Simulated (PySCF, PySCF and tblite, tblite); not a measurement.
# C4H7FO2: conformers and averaged spectra

Which conformers does C4H7FO2 (`FC1COCOC1`) populate, and what do their averaged NMR parameters look like?

Programs: PySCF 2.14.0 with density-fitted response routines of our own, and tblite 0.8.0. All values are computed, except where a source is named. Atoms count from 0 throughout.

## (1) The starting structure

14 atoms, charge 0, multiplicity 1; geometry from: MMFF94s geometry.

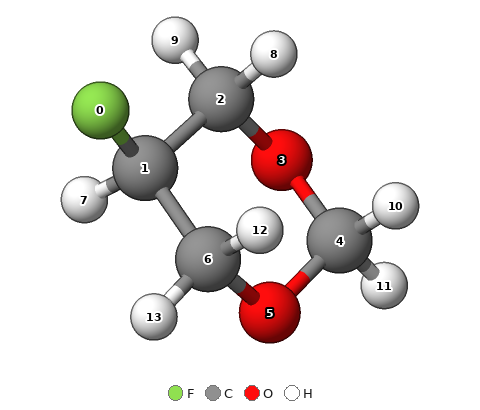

The starting geometry (fluorine green, carbon grey, oxygen red, hydrogen white), atoms numbered.

## (2) GFN2-xTB relaxation, conformer 1

What the job is given:

```
{"job": {"xc": "GFN2-xTB", "basis": "xTB", "kind": "relax"}, "charge": 0, "multiplicity": 1}
F     -2.266100    -0.328200     0.573200
C     -1.173300    -0.198100    -0.213400
C     -0.538900     1.167500     0.004000
O      0.721000     1.273400    -0.649900
C      1.599100     0.243000    -0.175100
O      1.090100    -1.053600    -0.478700
C     -0.154000    -1.268600     0.171000
H     -1.450100    -0.319100    -1.249500
H     -0.431100     1.393100     1.069500
H     -1.207900     1.942500    -0.409900
H      1.791700     0.350800     0.890100
H      2.548400     0.357300    -0.706900
H     -0.006900    -1.299500     1.270600
H     -0.522600    -2.260700    -0.117400
```

Launch:

```
$ OMP_NUM_THREADS=1 python ens_run.py task.json out
```

The driver reads the study from task.json and runs its stages one after another.

What it wrote:

```text
step      E/eV     max force
  0    -680.16950    1.351
  1    -680.24136    0.334
  2    -680.25280    0.310
  3    -680.26331    0.248
  4    -680.27342    0.226
  5    -680.27835    0.163
  6    -680.28010    0.097
  7    -680.28083    0.064
  8    -680.28136    0.052
  9    -680.28173    0.045
 10    -680.28199    0.041
 11    -680.28220    0.038
 12    -680.28220    0.038
 13    -680.28230    0.030
 14    -680.28249    0.027
 15    -680.28257    0.026
 16    -680.28271    0.026
 17    -680.28284    0.030
 18    -680.28304    0.035
 19    -680.28325    0.035
 20    -680.28341    0.029
 21    -680.28351    0.022
 22    -680.28358    0.019
 23    -680.28365    0.025
 24    -680.28373    0.032
 25    -680.28381    0.028
 26    -680.28388    0.022
 27    -680.28396    0.022
 28    -680.28403    0.020
 29    -680.28411    0.025
 30    -680.28420    0.025
 31    -680.28429    0.032
 32    -680.28437    0.028
 33    -680.28442    0.014
 34    -680.28444    0.010
 35    -680.28445    0.008
 36    -680.28446    0.008
 37    -680.28446    0.007
 38    -680.28447    0.004
 39    -680.28447    0.003
```

Relaxing gained 0.115 eV and moved the atoms by 0.05 Å on average (rms).

**GFN2-xTB relaxation, conformer 2**

What the job is given:

```
{"job": {"xc": "GFN2-xTB", "basis": "xTB", "kind": "relax"}, "charge": 0, "multiplicity": 1}
F      1.556200    -0.756000    -1.323100
C      1.165300    -0.248100    -0.119700
C      0.584000     1.129600    -0.310500
O     -0.727500     1.088000    -0.905600
C     -1.594600     0.235200    -0.145900
O     -1.130900    -1.103800    -0.122300
C      0.150200    -1.190400     0.510700
H      2.083200    -0.196600     0.504300
H      1.215200     1.718300    -0.981900
H      0.499400     1.665400     0.645700
H     -2.571800     0.237200    -0.650100
H     -1.738100     0.621400     0.865000
H      0.482900    -2.228900     0.433800
H      0.025800    -0.971900     1.577500
```

What it wrote:

```text
step      E/eV     max force
  0    -680.05162    1.307
  1    -680.11706    0.339
  2    -680.12953    0.324
  3    -680.13953    0.252
  4    -680.14913    0.243
  5    -680.15344    0.122
  6    -680.15504    0.073
  7    -680.15570    0.057
  8    -680.15611    0.043
  9    -680.15635    0.037
 10    -680.15635    0.037
 11    -680.15644    0.032
 12    -680.15661    0.026
 13    -680.15667    0.026
 14    -680.15685    0.025
 15    -680.15694    0.021
 16    -680.15700    0.014
 17    -680.15703    0.014
 18    -680.15706    0.012
 19    -680.15709    0.012
 20    -680.15710    0.010
 21    -680.15711    0.006
 22    -680.15712    0.006
 23    -680.15713    0.006
 24    -680.15713    0.007
 25    -680.15714    0.008
 26    -680.15715    0.009
 27    -680.15716    0.010
 28    -680.15718    0.012
 29    -680.15719    0.013
 30    -680.15721    0.010
 31    -680.15722    0.012
 32    -680.15723    0.010
 33    -680.15725    0.008
 34    -680.15725    0.005
 35    -680.15726    0.004
 36    -680.15726    0.004
```

The energy fell by 0.106 eV, and the atoms moved 0.04 Å (root mean square).

**GFN2-xTB relaxation, conformer 3**

What the job is given:

```
{"job": {"xc": "GFN2-xTB", "basis": "xTB", "kind": "relax"}, "charge": 0, "multiplicity": 1}
F     -2.125900     0.036200     0.776700
C     -1.218500    -0.082200    -0.230500
C     -0.392800     1.196400    -0.319600
O      0.689600     1.172100     0.588000
C      1.601500     0.112100     0.292200
O      1.010800    -1.003000    -0.385400
C     -0.296600    -1.252300     0.107100
H     -1.761200    -0.249500    -1.145300
H     -1.019400     2.062000    -0.074500
H     -0.009600     1.339500    -1.331100
H      2.062000    -0.229500     1.214900
H      2.391200     0.511000    -0.353800
H     -0.263900    -1.442000     1.200800
H     -0.667900    -2.171200    -0.361700
```

What it wrote:

```text
step      E/eV     max force
  0    -680.00376    0.950
  1    -680.05479    0.387
  2    -680.07222    0.303
  3    -680.08472    0.274
  4    -680.09731    0.242
  5    -680.10350    0.190
  6    -680.10671    0.138
  7    -680.10834    0.105
  8    -680.10930    0.073
  9    -680.10980    0.046
 10    -680.11010    0.040
 11    -680.11010    0.040
 12    -680.11022    0.038
 13    -680.11047    0.028
 14    -680.11058    0.033
 15    -680.11078    0.038
 16    -680.11093    0.033
 17    -680.11110    0.029
 18    -680.11123    0.031
 19    -680.11134    0.031
 20    -680.11149    0.034
 21    -680.11171    0.042
 22    -680.11205    0.055
 23    -680.11245    0.056
 24    -680.11288    0.053
 25    -680.11332    0.057
 26    -680.11383    0.059
 27    -680.11455    0.075
 28    -680.11560    0.090
 29    -680.11671    0.079
 30    -680.11741    0.066
 31    -680.11791    0.067
 32    -680.11834    0.047
 33    -680.11857    0.035
 34    -680.11875    0.036
 35    -680.11897    0.043
 36    -680.11927    0.051
 37    -680.11963    0.061
 38    -680.12002    0.062
 39    -680.12041    0.053
 40    -680.12079    0.055
 41    -680.12130    0.050
 42    -680.12179    0.048
 43    -680.12224    0.053
 44    -680.12261    0.046
 45    -680.12290    0.048
 46    -680.12306    0.031
 47    -680.12315    0.022
 48    -680.12321    0.018
 49    -680.12325    0.014
 50    -680.12326    0.010
 51    -680.12327    0.008
 52    -680.12328    0.005
 53    -680.12328    0.004
```

The energy fell by 0.120 eV, and the atoms moved 0.20 Å (root mean square).

## (3) DFT optimisation, start 1: PBE0-D3(BJ)/def2-SVP

What the job is given:

```
{"job": {"kind": "geom", "xc": "PBE0", "basis": "def2-SVP", "d3": "d3bj", "grid": 1, "maxiter": 40}, "charge": 0, "multiplicity": 1}
F     -2.308574    -0.334236     0.522083
C     -1.159929    -0.202053    -0.223604
C     -0.536656     1.177323     0.020774
O      0.715615     1.253680    -0.624575
C      1.574826     0.239046    -0.197856
O      1.083956    -1.040821    -0.463881
C     -0.143018    -1.271092     0.193322
H     -1.437928    -0.321041    -1.276949
H     -0.423531     1.329279     1.105918
H     -1.154617     1.974838    -0.393667
H      1.772530     0.346651     0.889329
H      2.500056     0.347871    -0.765771
H     -0.010926    -1.229361     1.286146
H     -0.472481    -2.270557    -0.093435
```

What it wrote:

```text
step      E/eV     max force
  0    -11052.45166   0.6418
  1    -11052.47261   0.1065
  2    -11052.47309   0.0100
```

Wall time 19 s (1 thread of Arm Neoverse V1, shared host); peak memory 0.56 GiB.

Gain 0.021 eV; displacement 0.02 Å root mean square.

## (4) DFT optimisation, start 2: PBE0-D3(BJ)/def2-SVP

What the job is given:

```
{"job": {"kind": "geom", "xc": "PBE0", "basis": "def2-SVP", "d3": "d3bj", "grid": 1, "maxiter": 40}, "charge": 0, "multiplicity": 1}
F      1.597660    -0.760002    -1.315349
C      1.167107    -0.252344    -0.110525
C      0.554969     1.137732    -0.318101
O     -0.733870     1.072264    -0.883544
C     -1.576169     0.234047    -0.154095
O     -1.128785    -1.085975    -0.114425
C      0.128787    -1.192898     0.511880
H      2.058722    -0.188603     0.525730
H      1.163167     1.719268    -1.012565
H      0.515993     1.646303     0.658787
H     -2.538751     0.226947    -0.668060
H     -1.691548     0.624029     0.880784
H      0.440126    -2.231939     0.394195
H      0.041916    -0.949301     1.583121
```

What it wrote:

```text
step      E/eV     max force
  0    -11052.39894   0.6598
  1    -11052.42710   0.2264
  2    -11052.42946   0.1366
  3    -11052.43088   0.0271
  4    -11052.43093   0.0057
```

It took 32 s on 1 thread of Arm Neoverse V1, shared host; peak memory 0.52 GiB.

Relaxing gained 0.032 eV and moved the atoms by 0.04 Å on average (rms).

## (5) DFT optimisation, start 3: PBE0-D3(BJ)/def2-SVP

What the job is given:

```
{"job": {"kind": "geom", "xc": "PBE0", "basis": "def2-SVP", "d3": "d3bj", "grid": 1, "maxiter": 40}, "charge": 0, "multiplicity": 1}
F     -2.326679    -0.004883     0.488934
C     -1.204611    -0.095703    -0.306414
C     -0.382040     1.203468    -0.226556
O      0.705545     1.051202     0.657614
C      1.608518     0.084373     0.219534
O      0.988943    -1.060670    -0.315677
C     -0.312685    -1.243071     0.191717
H     -1.568038    -0.271957    -1.324715
H     -0.994615     2.008513     0.180989
H     -0.022408     1.478925    -1.227241
H      2.215960    -0.174142     1.100441
H      2.261103     0.472157    -0.581262
H     -0.314759    -1.236341     1.290148
H     -0.654912    -2.212343    -0.169678
```

What it wrote:

```text
step      E/eV     max force
  0    -11052.25198   0.6507
  1    -11052.27867   0.2328
  2    -11052.27585   0.1930
  3    -11052.28187   0.0670
  4    -11052.28279   0.0376
  5    -11052.28283   0.0597
  6    -11052.28300   0.0145
```

It took 45 s on 1 thread of Arm Neoverse V1, shared host; peak memory 0.56 GiB.

Relaxing gained 0.031 eV and moved the atoms by 0.10 Å on average (rms).

## (6) Shieldings, conformer 1: PBE0/pcSseg-1

What the job is given:

```
{"job": {"xc": "PBE0", "basis": "pcSseg-1", "kind": "nmr", "pop": true}, "charge": 0, "multiplicity": 1}
F     -2.289056    -0.329726     0.533565
C     -1.149225    -0.200186    -0.219868
C     -0.533644     1.171010     0.014387
O      0.711569     1.245723    -0.630099
C      1.571033     0.237869    -0.204708
O      1.076691    -1.034909    -0.472359
C     -0.141991    -1.265098     0.186115
H     -1.407136    -0.317205    -1.286305
H     -0.429763     1.323823     1.109236
H     -1.172083     1.972136    -0.383915
H      1.760752     0.343902     0.888722
H      2.509419     0.349675    -0.762867
H     -0.017267    -1.225125     1.288681
H     -0.489977    -2.272363    -0.082751
```

What it wrote:

```text
coarse grid: 11944 points
cycle   1  E = -406.2500354477  dE =  1.111e+00  |g| = 7.895e-01  |ddm| = 3.219e+00
cycle   2  E = -406.1535990130  dE =  9.644e-02  |g| = 1.101e+00  |ddm| = 1.256e+00
cycle   3  E = -406.3527960178  dE = -1.992e-01  |g| = 6.458e-02  |ddm| = 7.904e-01
cycle   4  E = -406.3535281576  dE = -7.321e-04  |g| = 2.207e-02  |ddm| = 5.696e-02
cycle   5  E = -406.3536275248  dE = -9.937e-05  |g| = 6.722e-03  |ddm| = 2.209e-02
cycle   6  E = -406.3536357583  dE = -8.234e-06  |g| = 1.238e-03  |ddm| = 5.538e-03
final grid: 116456 points
cycle   7  E = -406.4247875019  dE = -3.411e-05  |g| = 1.411e-02  |ddm| = 2.710e-02
cycle   8  E = -406.4247511976  dE =  3.630e-05  |g| = 2.033e-02  |ddm| = 1.931e-02
cycle   9  E = -406.4248221786  dE = -7.098e-05  |g| = 8.140e-04  |ddm| = 1.198e-02
cycle  10  E = -406.4248223215  dE = -1.429e-07  |g| = 2.154e-04  |ddm| = 9.287e-04
cycle  11  E = -406.4248223314  dE = -9.826e-09  |g| = 5.459e-05  |ddm| = 2.192e-04
cycle  12  E = -406.4248223318  dE = -4.434e-10  |g| = 2.400e-05  |ddm| = 5.287e-05
converged SCF energy = -406.4248223318

GIAO shielding tensors (ppm)
atom      isotropic    diamagn.    paramagn.     s11        s22        s33       span
  0 F      406.697     470.737     -64.040    403.101    406.435    410.554      7.452
  1 C      104.073     246.767    -142.693     76.344     76.667    159.209     82.865
  2 C      113.403     246.839    -133.436     88.262    101.400    150.548     62.286
  3 O      260.155     396.045    -135.889    174.856    299.617    305.993    131.138
  4 C       90.093     243.093    -152.999     68.788     91.636    109.856     41.068
  5 O      260.108     396.053    -135.946    174.743    299.930    305.650    130.907
  6 C      113.361     246.872    -133.511     88.183    101.359    150.540     62.357
  7 H       27.005      29.798      -2.793     24.165     27.392     29.458      5.293
  8 H       28.139      29.910      -1.771     24.915     27.687     31.816      6.902
  9 H       27.070      28.528      -1.459     23.449     26.325     31.435      7.986
 10 H       27.053      29.164      -2.111     22.230     26.850     32.077      9.847
 11 H       26.400      27.449      -1.049     22.209     25.403     31.589      9.380
 12 H       28.142      29.920      -1.778     24.927     27.684     31.816      6.889
 13 H       27.070      28.534      -1.465     23.451     26.321     31.437      7.986
```

It took 14 s on 1 thread of Arm Neoverse V1, shared host; peak memory 0.89 GiB.

This run: HOMO -7.91 eV, LUMO 1.50 eV; dipole 0.77 D.

## (7) Single-point energy, conformer 1: PBE0/def2-TZVP

The job, as its differences from that of step 6:

```diff
@@ -1,2 +1,2 @@
-{"job": {"xc": "PBE0", "basis": "pcSseg-1", "kind": "nmr", "pop": true}, "charge": 0, "multiplicity": 1}
+{"job": {"xc": "PBE0", "basis": "def2-TZVP", "kind": "sp"}, "charge": 0, "multiplicity": 1}
 F     -2.289056    -0.329726     0.533565
```

What it wrote:

```text
coarse grid: 11944 points
cycle   1  E = -406.5241037595  dE =  1.104e+00  |g| = 8.093e-01  |ddm| = 2.850e+00
cycle   2  E = -406.4063220449  dE =  1.178e-01  |g| = 1.174e+00  |ddm| = 1.505e+00
cycle   3  E = -406.6310729573  dE = -2.248e-01  |g| = 6.712e-02  |ddm| = 9.781e-01
cycle   4  E = -406.6318076070  dE = -7.346e-04  |g| = 2.703e-02  |ddm| = 7.130e-02
cycle   5  E = -406.6319514066  dE = -1.438e-04  |g| = 8.419e-03  |ddm| = 3.248e-02
cycle   6  E = -406.6319631909  dE = -1.178e-05  |g| = 1.894e-03  |ddm| = 8.875e-03
cycle   7  E = -406.6319637363  dE = -5.455e-07  |g| = 6.130e-04  |ddm| = 1.842e-03
final grid: 116456 points
cycle   8  E = -406.6291023789  dE = -8.687e-05  |g| = 1.335e-02  |ddm| = 7.853e-02
cycle   9  E = -406.6290699432  dE =  3.244e-05  |g| = 1.922e-02  |ddm| = 1.737e-02
cycle  10  E = -406.6291335350  dE = -6.359e-05  |g| = 1.092e-03  |ddm| = 1.061e-02
cycle  11  E = -406.6291337634  dE = -2.285e-07  |g| = 3.133e-04  |ddm| = 1.422e-03
cycle  12  E = -406.6291337843  dE = -2.083e-08  |g| = 7.827e-05  |ddm| = 4.061e-04
cycle  13  E = -406.6291337853  dE = -1.037e-09  |g| = 3.129e-05  |ddm| = 1.108e-04
cycle  14  E = -406.6291337855  dE = -1.420e-10  |g| = 6.723e-06  |ddm| = 3.497e-05
converged SCF energy = -406.6291337855
```

Run time: 14 s. Hardware: 1 thread of Arm Neoverse V1, shared host; peak memory 0.99 GiB.

In short: HOMO -7.90 eV, LUMO 1.35 eV; dipole 0.74 D.

(Continued in part 2 of 3.)
